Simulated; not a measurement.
# Lattice dynamics of GeF2 (model cell, started as fluorite), part 3 of 3

Wanted: phonon frequencies of GeF2 (model cell, started as fluorite) and what follows from them.

DFT PBEsol, scalar-relativistic, plane waves, PAW.

So far. Step 4 (Tight relaxation): The forces vanish by symmetry and the pressure is 0.001 GPa, within the tolerances set. The cell now holds 13.51 Å³/atom. Step 5 (Linear response at the zone centre): Before it was imposed, the acoustic sum rule was missed by 1.9e-5 eV/Å² and the charge sum rule by 2.1e-5 e. Small misses are needed for a sound result but don't prove that mesh and cutoff are converged. The relaxed cell has a = 5.453 Å (conventional setting).

The structure was built from a prototype and need not be the compound's stable phase.

**6. Phonons on a q mesh (continued)**

The phonon density of states has structure finer than the step of the table below, so its rows give means over 25 cm⁻¹, whole bins alone (the curve runs from -142 to 378 cm⁻¹). Peaks (cm⁻¹: height): -117.5: 0.0857, 82.5: 0.0453, 117.5: 0.0372, 187.5: 0.0613, 212.5: 0.0513, 347.5: 0.0473.

Tetrahedra on a 20×20×20 mesh, mean over bins of 5 cm-1. Interpolated from a 4×4×4 q mesh. Phonon density of states against wavenumber; means over each step:

```
wavenumber (cm⁻¹)  phonon density of states (1/cm⁻¹/cell)
             -125                                  0.0568
             -100                                  0.0187
              -75                                 0.00196
              -50                                  4.7e-4
              -25                                  2.7e-4
                0                                  3.5e-4
               25                                 0.00252
               50                                  0.0159
               75                                  0.0337
              100                                  0.0245
              125                                  0.0300
              150                                  0.0130
              175                                  0.0302
              200                                  0.0389
              225                                  0.0424
              250                                 0.00858
              275                                  3.0e-6
              300                                  2.6e-5
              325                                 0.00607
              350                                  0.0304
```

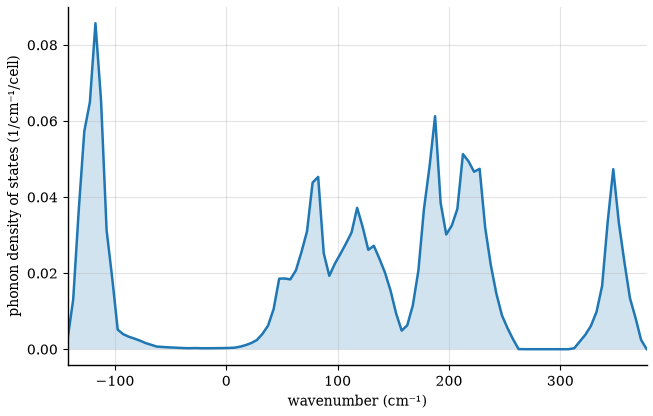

Phonon density of states against wavenumber.

The partial phonon density of states has structure finer than the step of the table below, so its rows give means over 25 cm⁻¹, whole bins alone (the curve runs from -153 to 396 cm⁻¹). Peaks (cm⁻¹: height): F -115.3: 0.0329, 81.7: 0.0290, 119.7: 0.0203, 185.4: 0.0330, 226.9: 0.0339, 347.8: 0.0370; Ge -118.8: 0.0428, 81.7: 0.0131, 119.7: 0.0137, 185.4: 0.0195, 216.5: 0.0172.

Phonopy on the run's constants, 17x17x17 mesh, Gaussian sigma 3.9 cm-1. Interpolated from a 4×4×4 q mesh. The partial phonon density of states by wavenumber; means over each step; values in 1/cm⁻¹/cell:

```csv
wavenumber (cm⁻¹),F,Ge
-125,0.0263,0.0280
-100,0.0106,0.00936
-75,0.00143,5.3e-4
-50,3.3e-4,1.4e-4
-25,3.0e-4,9.3e-5
0,3.3e-5,5.9e-5
25,0.00161,0.00122
50,0.0107,0.00531
75,0.0224,0.0102
100,0.0177,0.00780
125,0.0175,0.0118
150,0.00785,0.00576
175,0.0188,0.0113
200,0.0272,0.0117
225,0.0306,0.0111
250,0.00892,2.2e-4
275,9.8e-5,0
300,1.0e-4,1.1e-6
325,0.00617,4.1e-4
350,0.0265,0.00274
375,0.00312,8.9e-4
```

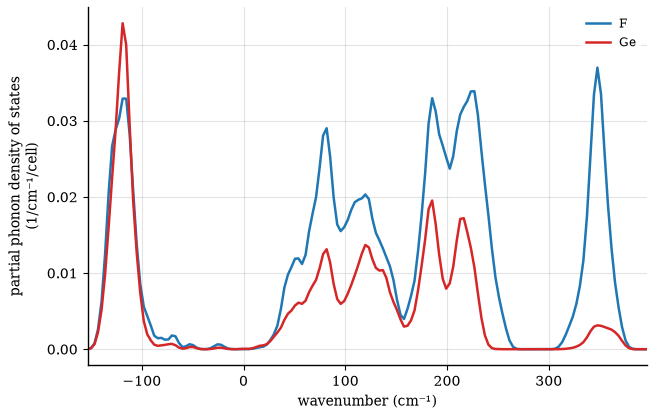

Partial phonon density of states against wavenumber.

Symmetry leaves 8 wavevectors to solve. The lowest mode among them, the acoustic zeros apart, lies at q = (0, 0.25, -0.25) and is imaginary, 131.9i cm⁻¹, so the energy falls along it. Between them the interpolated path dips to 143i cm⁻¹.

**7. Isotope substitution**

An isotope changes the mass and not the force constants, so no new electronic calculation is needed; the shifts show which modes move this element.

The same force constants with the mass of Ge changed from 72.630 to 75.921 u (phonopy, no LO-TO term). Both lists are sorted by frequency; levels can cross, so a row need not hold one and the same mode. Modes under 3 cm⁻¹ are left out. Isotope shifts, by row:

```
          q  rank  natural mass (cm⁻¹)  changed mass (cm⁻¹)
      0 0 0     1               -112.5               -111.7
      0 0 0     2               -112.5               -111.7
      0 0 0     3               -112.5               -111.7
      0 0 0     7                260.6                260.6
      0 0 0     8                260.6                260.6
      0 0 0     9                260.6                260.6
   0 0 0.25     1               -115.4               -114.1
   0 0 0.25     2               -115.4               -114.1
   0 0 0.25     3                74.21                73.43
   0 0 0.25     4                74.21                73.43
   0 0 0.25     5                115.4                113.8
   0 0 0.25     6                216.2                215.8
   0 0 0.25     7                240.9                240.9
   0 0 0.25     8                240.9                240.9
   0 0 0.25     9                353.1                  351
   0 0 -0.5     1               -124.5               -122.9
   0 0 -0.5     2               -124.5               -122.9
   0 0 -0.5     3                47.78                47.52
   0 0 -0.5     4                116.8                115.8
   0 0 -0.5     5                116.8                115.8
   0 0 -0.5     6                216.2                216.2
   0 0 -0.5     7                216.2                216.2
   0 0 -0.5     8                237.3                233.4
   0 0 -0.5     9                312.2                312.2
0 0.25 0.25     1               -130.4               -129.3
0 0.25 0.25     2               -130.4               -129.3
0 0.25 0.25     3                56.51                55.83
0 0.25 0.25     4                56.51                55.83
0 0.25 0.25     5                160.2                157.5
0 0.25 0.25     6                193.3                193.3
0 0.25 0.25     7                229.4                229.2
0 0.25 0.25     8                229.4                229.2
0 0.25 0.25     9                370.4                368.5
```

A mode of this element alone would shift by -2.19 %. The highest zone-centre frequency without the field goes from 260.6 to 260.6 cm⁻¹ (+0.0 %).

**8. Summary of results**

| Item | Value |
| --- | --- |
| space group after relaxation (within 0.01 Å) | Fm-3m |
| volume per atom | 13.5 Å³ |
| gap on the k-mesh | 3.71 eV |
| highest optical mode at the zone centre (no LO-TO term) | 261 cm⁻¹ |
| top of the zone-centre spectrum with the field | 376 cm⁻¹ |
| lowest optical zone-centre mode | -113 cm⁻¹ |
| mean high-frequency dielectric constant | 3.90 |
| largest Born charge (third of the trace) | 3.51 e |
| lowest mode on the q mesh (acoustic modes at Γ apart) | -132 cm⁻¹ |
| highest frequency on the path or at a solved wavevector | 376 cm⁻¹ |
| imaginary modes on the 4×4×4 q mesh | yes |

Modes are clearly imaginary (beyond 10i cm⁻¹) at 8 of the 8 irreducible wavevectors, most at q = (0, 0.25, -0.25) (131.9i cm⁻¹), so this structure is not a minimum of the energy. Without the field, the optical modes at Γ span -113 to 261 cm⁻¹ (negative means imaginary). The highest mode in this list at Γ, 260.6 cm⁻¹, is mostly motion of F (100 % of the kinetic energy). With the macroscopic field of the longitudinal modes the top of the zone-centre spectrum lies at 376 cm⁻¹, against 261 cm⁻¹ without it. Averaged over orientations, the strongest Raman line at 532 nm and 300 K is at 261 cm⁻¹. The program warns that the interpolation holds no quadrupole term, so branches close to Γ can be off in this crystal. The starting cell was built on a prototype and not taken from a measurement, so the phase need not exist. These are harmonic frequencies at zero temperature: anharmonic shifts, linewidths and thermal expansion are left out.

Wall times in the study that this comes from, which may hold more runs than are used here (PBEsol, GeF2, cutoff 420 eV), all on 4 threads of Arm Neoverse V1, shared host:

| run | atoms | k-mesh | q-mesh | runs | wall time |
| --- | --- | --- | --- | --- | --- |
| SCF | 3 | 6×6×6 | – | 1 | 0.44 s |
| cell relaxation | 3 | 6×6×6 | – | 2 | 1.2 to 2 s each |
| cell relaxation | 3 | 8×8×8 | – | 1 | 1.5 s |
| DFPT phonons and Raman tensors | 3 | 8×8×8 | – | 1 | 96 s |
| DFPT phonons | 3 | 8×8×8 | 4×4×4 | 1 | 1.8 min |
| SCF | 12 | 6×4×4 | – | 8 | 6.7 to 9.6 s each |
| cell relaxation | 12 | 6×4×4 | – | 1 | 4 min |
| SCF | 12 | 6×6×2 | – | 19 | 3.5 to 7.1 s each |
| cell relaxation | 12 | 6×6×2 | – | 3 | 68 s to 4.6 min each |

[Logs are printed without paths, hosts, clocks, repeated set-up lines and the standing remarks that a program may print on its own settings, such as how far it seeks lower states.]

[Hosts, paths, dates, database ids (printed as entryN), source tags and the programs' standing remarks are cut or masked in the printed files.]
